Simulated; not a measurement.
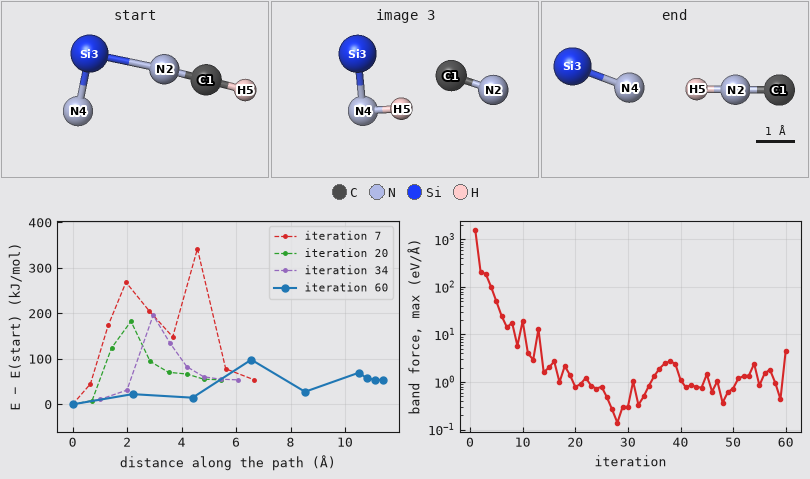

NEB run on CHN$_{2}$Si (multiplicity 2). Images are numbered from 0 (start) to 8 (end). The plot follows the band through its iterations. The picture is a ball-and-stick view, seen at a tilt.

Theory: UKS B3LYP-D4/def2-SVP. Run with 7 movable images; climbing image; force threshold 0.03 eV/Å; iteration limit 60; starting path through a guess of the saddle point.

### How did the profile develop, and is the result final?

The result isn't final. The band hadn't converged when the run stopped after 60 iterations. The largest component of the band force went from 1600 to 4.6 eV/Å. The barrier read from it is provisional: over the last two iterations the highest image moved from 69.5 kJ/mol to 98.2 kJ/mol. The first iteration put the highest image at 41931.2 kJ/mol. Relative to the start the highest point is image 3 at +98.2 kJ/mol and the end lies at +53.9 kJ/mol, but the profile dips to +14.6 kJ/mol at image 2 on the way, so there may be more than one step; on an unconverged band the side maxima are provisional.

The B3LYP-D4/def2-SVP path search behind this (5 atoms in its input) lasted 15 min of wall time on 2 threads of Arm Neoverse V1, with a peak memory of 0.19 GiB. The command was `dft run input.yaml --threads 2 --pin off --max-ram 3072MiB --backend cpu --events-out ev --progress --plain --runs-dir out`. The host was shared, and the program was a development build.
